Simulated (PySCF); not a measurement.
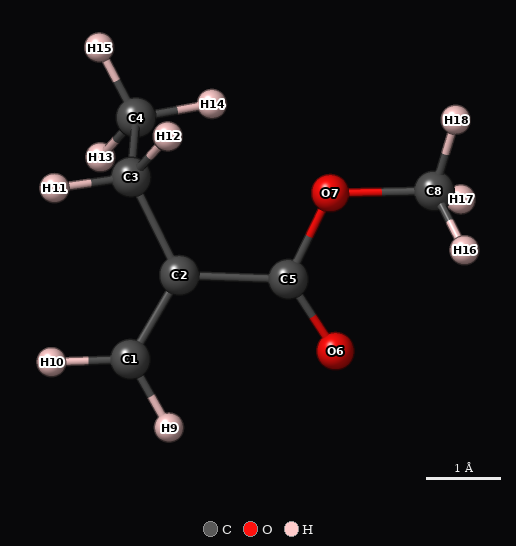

**Figure 1.** The structure (ball-and-stick view, seen at a tilt; atoms are numbered from 1 in the order of the input).

# Spin–spin coupling calculation of C₆H₁₀O₂

- system: C₆H₁₀O₂
- method: PBE0/6-31G indirect spin-spin coupling, non-relativistic, gas phase (PySCF 2.14.0)

Some settings of this run were made unusual or wrong on purpose. The geometry comes from this level: GFN2-xTB. Figures and captions count atoms from 1; the log counts them from 0 in places.

Input file:
```
{"job": {"kind": "j", "xc": "PBE0", "basis": "6-31G", "scf": {"aux": "def2-universal-jfit", "max_cycle": 97}}, "charge": 0, "multiplicity": 1}
C     -0.674555    -2.235428    -0.732976
C     -0.381099    -1.014933    -0.294972
C     -1.341497    -0.148609     0.464961
C     -1.884944     0.976339    -0.417621
C      0.971912    -0.474540    -0.595373
O      1.772079    -0.996993    -1.332309
O      1.224791     0.670138     0.059777
C      2.499399     1.247918    -0.168820
H      0.049849    -2.806323    -1.289166
H     -1.631377    -2.692838    -0.547310
H     -2.170496    -0.762440     0.821041
H     -0.833301     0.286636     1.326660
H     -2.388581     0.564138    -1.289352
H     -1.076108     1.618587    -0.755616
H     -2.595942     1.580486     0.140732
H      3.288471     0.515712     0.015189
H      2.579483     1.594127    -1.201861
H      2.583156     2.084342     0.520598
```

The first line tells a small driver script what to run in PySCF; the rest is the geometry in Å.

Launched with:
```bash
OMP_NUM_THREADS=1 python <driver script> task.json out
```

The program's output:
```
final grid: 143384 points
cycle   1  E = -384.3597589026  dE =  1.256e+00  |g| = 8.889e-01  |ddm| = 3.980e+00
cycle   2  E = -383.9690482952  dE =  3.907e-01  |g| = 1.669e+00  |ddm| = 2.615e+00
cycle   3  E = -384.5089583882  dE = -5.399e-01  |g| = 3.154e-01  |ddm| = 1.944e+00
cycle   4  E = -384.5289572610  dE = -2.000e-02  |g| = 7.547e-02  |ddm| = 3.474e-01
cycle   5  E = -384.5298792568  dE = -9.220e-04  |g| = 2.556e-02  |ddm| = 7.489e-02
cycle   6  E = -384.5300411069  dE = -1.619e-04  |g| = 4.137e-03  |ddm| = 3.090e-02
cycle   7  E = -384.5300448348  dE = -3.728e-06  |g| = 1.368e-03  |ddm| = 5.884e-03
cycle   8  E = -384.5300452353  dE = -4.005e-07  |g| = 4.795e-04  |ddm| = 2.224e-03
cycle   9  E = -384.5300452930  dE = -5.771e-08  |g| = 1.125e-04  |ddm| = 5.449e-04
cycle  10  E = -384.5300452964  dE = -3.363e-09  |g| = 2.254e-05  |ddm| = 1.799e-04
cycle  11  E = -384.5300452965  dE = -1.331e-10  |g| = 7.991e-06  |ddm| = 4.005e-05
converged SCF energy = -384.5300452965

Indirect spin-spin couplings (Hz)
  i      j    bonds     total        FC       PSO       DSO        SD
  0 C    1 C    1     88.316    96.386    -8.301     0.231         -
  0 C    2 C    2     -2.466    -2.151    -0.294    -0.021         -
  0 C    3 C    3      5.676     5.640     0.073    -0.037         -
  0 C    4 C    2     -2.976    -3.213     0.198     0.039         -
  0 C    5 O    3     -2.523    -2.537     0.017    -0.003         -
  0 C    6 O    3     -2.071    -1.455    -0.657     0.042         -
  0 C    7 C    4      0.323     0.345     0.055    -0.077         -
  0 C    8 H    1    169.325   168.562    -0.049     0.812         -
  0 C    9 H    1    167.563   166.779     0.004     0.780         -
  0 C   10 H    3      5.169     5.447    -0.358     0.080         -
  0 C   11 H    3      8.683     8.973     0.097    -0.387         -
  0 C   12 H    4     -0.473    -0.512    -0.013     0.052         -
  0 C   13 H    4     -0.560    -0.465     0.138    -0.233         -
  0 C   14 H    4      0.701     0.871     0.136    -0.306         -
  0 C   15 H    5      0.220     0.365     0.069    -0.214         -
  0 C   16 H    5      0.281     0.443     0.082    -0.243         -
  1 C    2 C    1     53.232    53.978    -1.032     0.285         -
  1 C    3 C    2     -6.557    -6.456    -0.150     0.049         -
  1 C    4 C    1     82.803    84.176    -1.767     0.394         -
  1 C    5 O    2     -0.524    -0.746     0.213     0.009         -
  1 C    6 O    2    -18.516   -18.607     0.127    -0.036         -
  1 C    7 C    3      2.383     2.431     0.030    -0.078         -
  1 C    8 H    2    -10.577    -8.589    -1.705    -0.283         -
  1 C    9 H    2     -6.484    -4.554    -1.604    -0.326         -
  1 C   10 H    2     -4.748    -4.532    -0.266     0.049         -
  1 C   11 H    2    -10.520   -10.572    -0.055     0.107         -
  1 C   12 H    3      2.645     2.483    -0.026     0.188         -
  1 C   13 H    3      2.642     2.550    -0.083     0.175         -
  1 C   14 H    3      8.587     8.788     0.130    -0.331         -
  1 C   15 H    4     -0.993    -0.808     0.049    -0.233         -
  1 C   16 H    4     -1.062    -0.876     0.047    -0.232         -
  1 C   17 H    4     -0.647    -0.442     0.078    -0.284         -
  2 C    3 C    1     43.216    43.009     0.006     0.201         -
  2 C    4 C    2     -0.130    -0.173    -0.022     0.065         -
  2 C    5 O    3     -0.572    -0.543    -0.073     0.045         -
  2 C    6 O    3     -0.489    -0.515     0.066    -0.041         -
  2 C    8 H    3      9.259     9.607     0.087    -0.435         -
  2 C    9 H    3      6.348     6.426    -0.130     0.053         -
  2 C   10 H    1    150.595   148.605     0.954     1.036         -
  2 C   11 H    1    154.495   152.586     0.828     1.081         -
  2 C   12 H    2     -5.148    -5.190     0.142    -0.100         -
  2 C   13 H    2     -5.339    -5.430     0.155    -0.064         -
  2 C   14 H    2     -4.224    -4.283     0.180    -0.121         -
  3 C    4 C    3      1.211     1.163     0.010     0.038         -
  3 C    5 O    4      0.339     0.317    -0.005     0.027         -
  3 C    6 O    4     -0.697    -0.670    -0.003    -0.023         -
  3 C    8 H    4     -2.785    -2.631     0.120    -0.273         -
  3 C    9 H    4     -2.621    -2.575     0.049    -0.095         -
  3 C   10 H    2     -5.336    -5.377     0.187    -0.146         -
  3 C   11 H    2     -7.164    -7.284     0.227    -0.108         -
  3 C   12 H    1    142.832   140.993     1.059     0.781         -
  3 C   13 H    1    143.434   141.630     0.977     0.828         -
  3 C   14 H    1    139.805   137.936     1.125     0.744         -
  3 C   15 H    6     -0.160    -0.013     0.093    -0.240         -
  4 C    5 O    1     21.184     8.707    12.651    -0.175         -
  4 C    6 O    1     27.169    21.189     6.195    -0.215         -
  4 C    7 C    2     -2.136    -1.787    -0.342    -0.007         -
  4 C    8 H    3      7.646     7.676    -0.244     0.214         -
  4 C    9 H    3     12.751    12.995     0.096    -0.341         -
  4 C   10 H    3      6.809     6.911     0.165    -0.266         -
  4 C   11 H    3      3.065     2.993    -0.149     0.221         -
  4 C   14 H    4     -0.215    -0.114     0.101    -0.202         -
  4 C   15 H    3      2.007     2.320    -0.387     0.074         -
  4 C   16 H    3      1.243     1.538    -0.297     0.002         -
  4 C   17 H    3      7.706     8.216     0.003    -0.513         -
  5 O    7 C    3     -1.373    -1.644     0.280    -0.009         -
  5 O    8 H    4      0.816     0.874     0.128    -0.186         -
  5 O    9 H    4      0.825     0.834    -0.201     0.193         -
  5 O   11 H    4      0.762     0.456     0.126     0.181         -
  5 O   14 H    5      0.175     0.036    -0.028     0.167         -
  5 O   15 H    4     -0.326    -0.520     0.333    -0.139         -
  5 O   16 H    4     -0.359    -0.573     0.286    -0.073         -
  6 O    7 C    1     14.157    15.293    -0.991    -0.145         -
  6 O    9 H    4     -2.055    -2.040    -0.192     0.176         -
  6 O   11 H    4     -0.305    -0.172     0.148    -0.281         -
  6 O   13 H    5     -0.259    -0.116     0.133    -0.276         -
  6 O   15 H    2     -1.196    -0.657    -0.594     0.055         -
  6 O   16 H    2     -1.283    -0.766    -0.569     0.052         -
  6 O   17 H    2    -13.410   -12.825    -0.600     0.015         -
  7 C    9 H    5      0.332     0.525     0.109    -0.302         -
  7 C   15 H    1    156.250   155.020     0.338     0.892         -
  7 C   16 H    1    156.160   154.931     0.346     0.883         -
  7 C   17 H    1    155.374   154.158     0.378     0.837         -
  8 H    9 H    2     -7.012    -5.174     1.309    -3.147         -
  8 H   10 H    4     -1.221    -0.138     0.447    -1.530         -
  8 H   11 H    4     -2.537    -1.481     0.585    -1.641         -
  8 H   13 H    5     -0.437     0.177     0.348    -0.963         -
  8 H   14 H    5     -0.844    -0.027     0.522    -1.338         -
  8 H   15 H    6     -0.567    -0.209     0.151    -0.509         -
  8 H   16 H    6     -0.734    -0.247     0.231    -0.719         -
  8 H   17 H    6     -0.704     0.016     0.364    -1.083         -
  9 H   11 H    4     -3.258    -2.471     0.459    -1.245         -
  9 H   12 H    5      0.410     0.234    -0.214     0.390         -
  9 H   13 H    5     -0.485     0.166     0.413    -1.064         -
  9 H   14 H    5     -0.773    -0.323     0.309    -0.760         -
  9 H   15 H    6     -0.908    -0.262     0.343    -0.989         -
  9 H   16 H    6     -0.967    -0.303     0.358    -1.022         -
  9 H   17 H    6     -0.604     0.071     0.366    -1.041         -
 10 H   11 H    2    -18.450   -17.485     0.843    -1.809         -
 10 H   12 H    3      3.777     4.028     0.095    -0.347         -
 10 H   13 H    3     12.785    14.400     0.999    -2.615         -
 10 H   14 H    3      3.488     3.742     0.055    -0.309         -
 10 H   15 H    6     -0.662     0.011     0.418    -1.091         -
 10 H   16 H    6     -0.752    -0.035     0.454    -1.170         -
 10 H   17 H    6     -0.579     0.013     0.365    -0.957         -
 11 H   12 H    3     12.612    14.197     1.038    -2.623         -
 11 H   13 H    3      4.071     4.098     0.032    -0.059         -
 11 H   14 H    3      3.718     3.897     0.078    -0.258         -
 11 H   15 H    6     -0.533    -0.080     0.151    -0.604         -
 11 H   16 H    6     -0.682    -0.073     0.268    -0.877         -
 12 H   13 H    2    -18.932   -17.640     0.876    -2.167         -
 12 H   14 H    2    -19.173   -17.740     0.996    -2.429         -
 12 H   15 H    7     -0.610     0.012     0.382    -1.005         -
 12 H   16 H    7     -0.237     0.018     0.111    -0.366         -
 12 H   17 H    7     -0.505     0.003     0.293    -0.801         -
 13 H   14 H    2    -19.799   -18.468     0.956    -2.287         -
 13 H   15 H    7     -0.536     0.013     0.284    -0.833         -
 13 H   16 H    7      0.396     0.029    -0.334     0.701         -
 14 H   15 H    7     -0.602     0.012     0.377    -0.991         -
 14 H   16 H    7     -0.399    -0.013     0.216    -0.602         -
 14 H   17 H    7     -0.245     0.004     0.127    -0.376         -
 15 H   16 H    2    -18.932   -17.752     0.889    -2.068         -
 15 H   17 H    2    -17.469   -15.970     0.930    -2.430         -
 16 H   17 H    2    -17.373   -15.894     0.960    -2.440         -
```

What the run reported:

| quantity | value |
| --- | --- |
| outcome | converged |
| total energy | −384.530045 hartree |
| HOMO | −7.54 eV |
| LUMO | −0.91 eV |
| dipole moment | 1.75 D |
| hardware | 1 CPU thread, shared host |
| wall time | 12 s |
| peak memory | 0.55 GiB |

Diagnosis:

Some settings of this run were drawn to be unusual or wrong. It converged; results that depend on the unusual settings are not reference values.

Hardware: one thread of Intel Xeon Platinum 8375C. The machine was shared with other jobs.
